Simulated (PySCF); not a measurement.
**Run report: Fe, atomic calculation**

Fe, configuration 1s2 2s2 2p6 3s2 3p6 3d5 4s2 5s1, multiplicity 7. Computed at this level: unrestricted wB97X-V, def2-TZVPPD, non-relativistic, point nucleus (PySCF).

## Input file
```python
from pyscf import gto, scf, dft, mp, cc
import basis_set_exchange as bse
mol = gto.M(atom="Fe 0 0 0", charge=0, spin=6, symmetry="D2h",
            basis=gto.basis.parse(bse.get_basis("def2-TZVPPD", elements=["Fe"], fmt="nwchem")))
mf = dft.UKS(mol, xc="WB97X_V")
mf.irrep_nelec = {'Ag': (7, 4), 'B1g': (1, 0), 'B2g': (1, 0), 'B3g': (1, 0), 'B1u': (2, 2), 'B2u': (2, 2), 'B3u': (2, 2)}
mf.kernel()
```

The script is an equivalent of what the driver set up; the driver started from orbitals of its own, so the log can be shorter than this script's would be, and it computed the properties (radii, ⟨L²⟩, response) afterwards. It held the occupations shell by shell, which the script's counts by irreducible representation don't always enforce.

Hardware: 1 CPU thread, shared host.

## Log (extracts)
```
damping factor = 0
level_shift factor = 0
DIIS = <class 'pyscf.scf.diis.CDIIS'>
diis_start_cycle = 1
diis_space = 10
diis_damp = 0
SCF conv_tol = 1e-09
SCF conv_tol_grad = None
number electrons alpha = 16  beta = 10
XC functionals = WB97X_V
    N. Mardirossian and M. Head-Gordon.,  Phys. Chem. Chem. Phys. 16, 9904-9924 (2014)
NLC functional = WB97X_V
cycle= 1 E= -1263.13039867943  delta_E= -0.00698  |g|= 0.0329  |ddm|= 0.223
cycle= 2 E= -1263.13066193778  delta_E= -0.000263  |g|= 0.0176  |ddm|= 0.0717
cycle= 3 E= -1263.13073114135  delta_E= -6.92e-05  |g|= 0.0042  |ddm|= 0.017
cycle= 4 E= -1263.13074054656  delta_E= -9.41e-06  |g|= 0.00044  |ddm|= 0.0164
cycle= 5 E= -1263.1307409958  delta_E= -4.49e-07  |g|= 4.19e-05  |ddm|= 0.00518
cycle= 6 E= -1263.13074099984  delta_E= -4.04e-09  |g|= 4.65e-06  |ddm|= 0.000518
cycle= 7 E= -1263.13074099985  delta_E= -1.27e-11  |g|= 1.28e-07  |ddm|= 1.73e-05
converged SCF energy = -1263.13074099985  <S^2> = 12.000981  2S+1 = 7.0002804
```

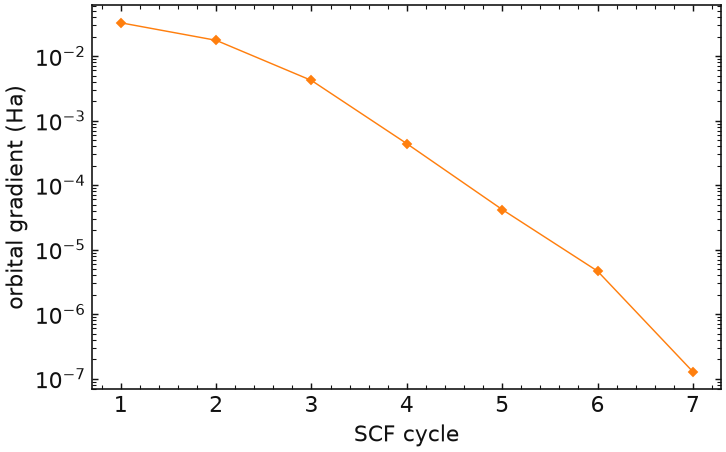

Convergence: orbital gradient against the SCF cycle. The residual falls at every step. It goes from 0.033 to 1.3×10⁻⁷ in 7 steps.

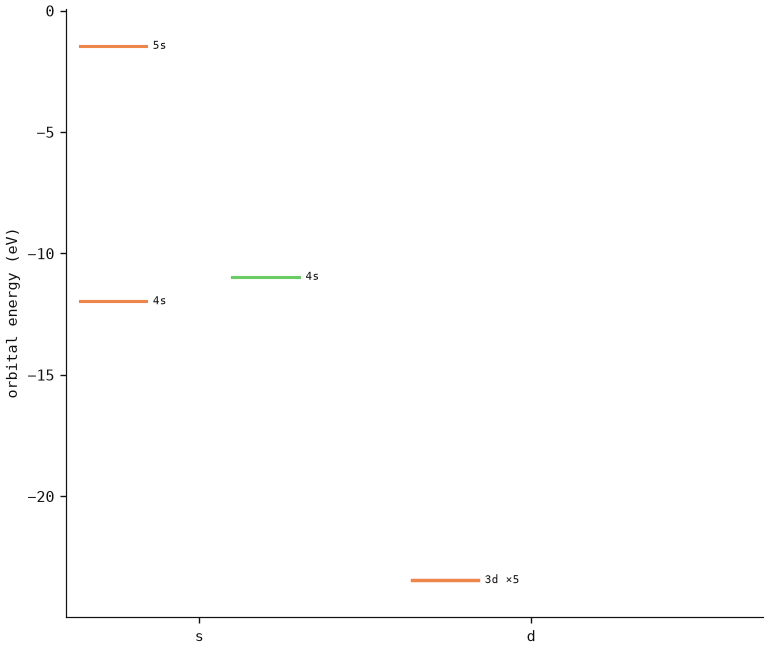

Orbital energies of the mean field, from the top down to −23.5 eV, by angular momentum, α spin at the left of each column and β at the right; ×n counts the orbitals under one label. Empty levels that the record names by l alone aren't drawn. The highest filled orbital is 5s α at −1.46 eV, the lowest empty one d β at −7.35 eV.

## Results in brief

| quantity | value |
| --- | --- |
| outcome | converged |
| total energy | −1263.1307 hartree |
| kinetic energy | 1261.8974 hartree |
| ⟨S²⟩ | 12.001 |
| SCF iterations | 7 |
| CPU time | 2.3 s (integrals apart) |

## Remarks

This is not the ground configuration of the species.
